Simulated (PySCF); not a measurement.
## C₂H₇FGaN: NMR shielding calculation

System: C₂H₇FGaN, SMILES C[N](C)[GaH][F].
Method: GIAO PBE0/pcSseg-1 NMR shielding, non-relativistic, gas phase (PySCF 2.14.0).

The geometry comes from this level: GFN2-xTB. Figures and captions count atoms from 1; the log counts them from 0 in places.

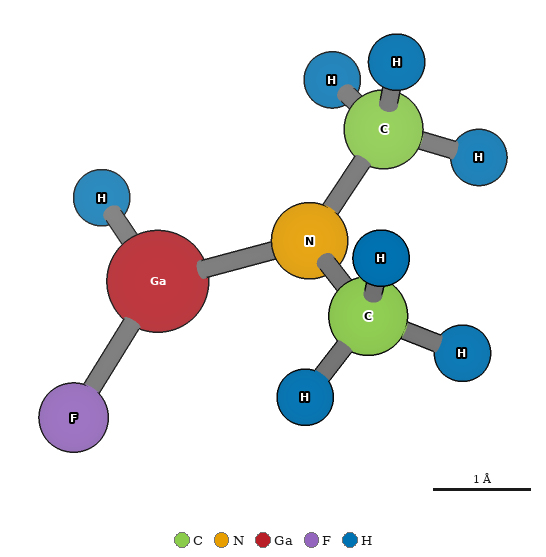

Fig. 1: The structure (ball-and-stick view, seen at a tilt). Sticks mark near contacts. Bond lengths as drawn: C–H 1.09 to 1.10 Å, C–N 1.45 Å, F–Ga 1.74 Å, Ga–H 1.53 Å and Ga–N 1.83 Å.

The input
```
{"job": {"kind": "nmr", "xc": "PBE0", "basis": "pcSseg-1"}, "charge": 0, "multiplicity": 1}
C     -0.927461    -1.093372     0.015386
N      0.026581    -0.002984     0.013627
C     -0.570912     1.318641     0.017128
Ga     1.828282    -0.330796    -0.047095
F      2.935913     1.011638    -0.076242
H     -1.578960    -1.052430    -0.865511
H     -1.558339    -1.064112     0.911563
H     -0.382978    -2.042344     0.001681
H     -1.200391     1.473989    -0.867683
H     -1.189533     1.469889     0.909925
H      0.228180     2.065501     0.014913
H      2.390818    -1.754306    -0.053719
```

The first line tells a small driver script what to run in PySCF; the rest is the geometry in Å.

Machine: 1 CPU thread, shared host.

Command:
```bash
OMP_NUM_THREADS=1 python <driver script> task.json out
```

What the program printed
```
coarse grid: 45504 points
cycle   1  E = -2159.0330907050  dE = -2.753e-01  |g| = 1.160e+00  |ddm| = 3.111e+00
cycle   2  E = -2158.7493149755  dE =  2.838e-01  |g| = 1.779e+00  |ddm| = 1.532e+00
cycle   3  E = -2159.1738052310  dE = -4.245e-01  |g| = 2.192e-01  |ddm| = 1.086e+00
cycle   4  E = -2159.1807996290  dE = -6.994e-03  |g| = 6.940e-02  |ddm| = 1.364e-01
cycle   5  E = -2159.1813115202  dE = -5.119e-04  |g| = 7.498e-03  |ddm| = 3.806e-02
cycle   6  E = -2159.1813198628  dE = -8.343e-06  |g| = 3.011e-03  |ddm| = 8.678e-03
final grid: 95912 points
cycle   7  E = -2159.1813055481  dE =  4.340e-06  |g| = 5.417e-03  |ddm| = 6.345e-03
cycle   8  E = -2159.1812895980  dE =  1.595e-05  |g| = 1.017e-02  |ddm| = 1.102e-02
cycle   9  E = -2159.1813119749  dE = -2.238e-05  |g| = 2.217e-04  |ddm| = 7.086e-03
cycle  10  E = -2159.1813119838  dE = -8.837e-09  |g| = 5.768e-05  |ddm| = 1.963e-04
cycle  11  E = -2159.1813119842  dE = -4.525e-10  |g| = 8.554e-06  |ddm| = 3.196e-05
```

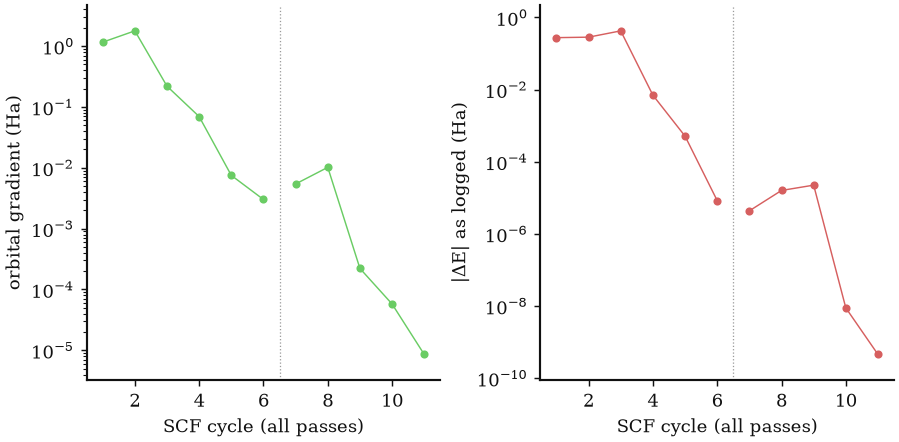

Fig. 2: Convergence of the self-consistent field: orbital gradient and size of the energy change against the SCF cycle. The dotted line marks the change from a coarse to the final integration grid. The first 6 cycles use a coarse grid, the final grid takes over at cycle 7, and the field converges after 11 cycles in all.

```
converged SCF energy = -2159.1813119842

GIAO shielding tensors (ppm)
atom      isotropic    diamagn.    paramagn.     s11        s22        s33       span
  0 C      143.767     244.398    -100.631    118.358    130.077    182.867     64.508
  1 N      180.139     328.175    -148.036     78.400    210.717    251.298    172.898
  2 C      142.812     244.637    -101.825    115.697    130.246    182.493     66.795
  3 Ga    1444.031    2641.124   -1197.094   1285.234   1401.440   1645.418    360.184
  4 F      346.302     476.918    -130.617    231.921    385.830    421.153    189.232
  5 H       28.861      29.297      -0.436     24.358     26.481     35.744     11.386
  6 H       28.845      29.274      -0.429     24.331     26.456     35.748     11.417
  7 H       28.322      29.863      -1.541     23.319     27.602     34.045     10.726
  8 H       28.927      29.371      -0.444     24.456     26.437     35.887     11.430
  9 H       28.935      29.365      -0.430     24.490     26.417     35.899     11.408
 10 H       27.922      29.762      -1.840     22.452     27.680     33.635     11.183
 11 H       26.505      28.355      -1.850     20.317     20.967     38.231     17.914
```

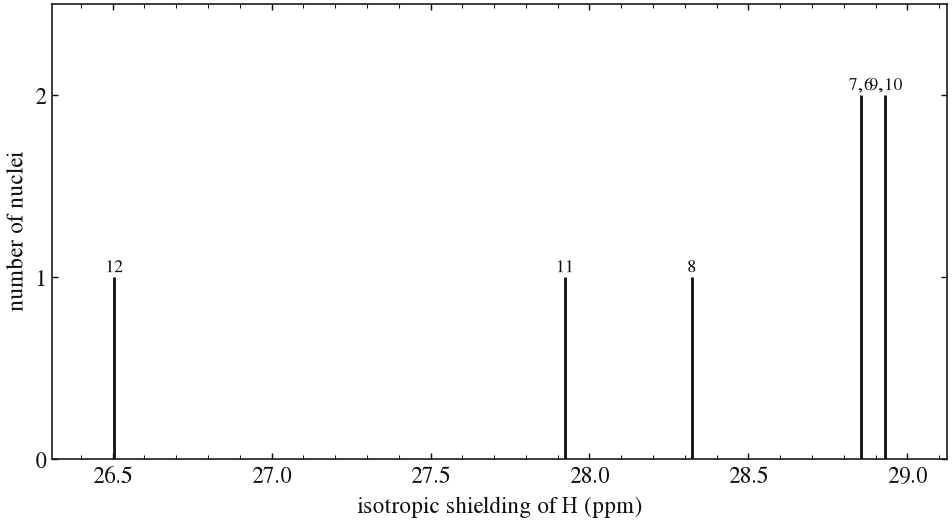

Fig. 3: Isotropic shieldings of the hydrogen nuclei in this fixed geometry, labelled by atom number; shielding grows to the right, so chemical shift grows to the left. The least shielded is H12 (26.5 ppm), the most shielded H10 (28.9 ppm).

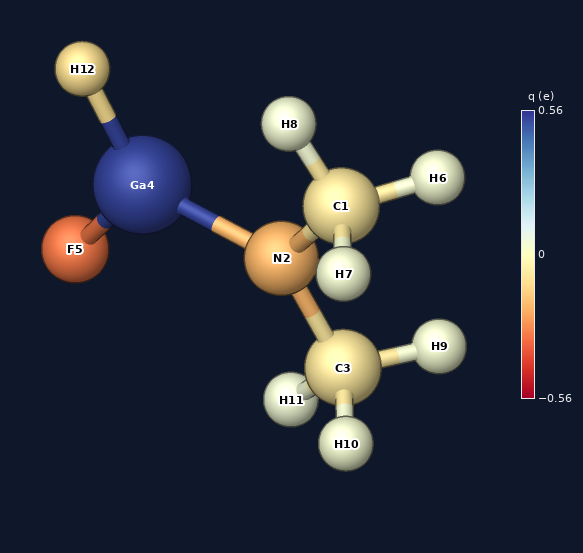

Fig. 4: Hirshfeld charges, as the colour of each atom (ball-and-stick view, seen at a tilt; atoms are numbered from 1 in the order of the input). By element: C −0.08, N −0.20, Ga +0.53, F −0.31 and H −0.10 to +0.05 e.

Results in brief

- outcome: converged
- total energy: −2159.181312 hartree
- HOMO: −6.53 eV
- LUMO: −0.48 eV
- dipole moment: 2.50 D
- isotropic shielding, C: 142.8 to 143.8 ppm
- isotropic shielding, N: 180.1 ppm
- isotropic shielding, Ga: 1444.0 ppm
- isotropic shielding, F: 346.3 ppm
- isotropic shielding, H: 26.5 to 28.9 ppm
- wall time: 15 s
- peak memory: 0.72 GiB

Notes

Spin–orbit coupling is left out, which matters for the heavy atoms.

Hardware used: one thread of Arm Neoverse V1. The machine was shared with other jobs.
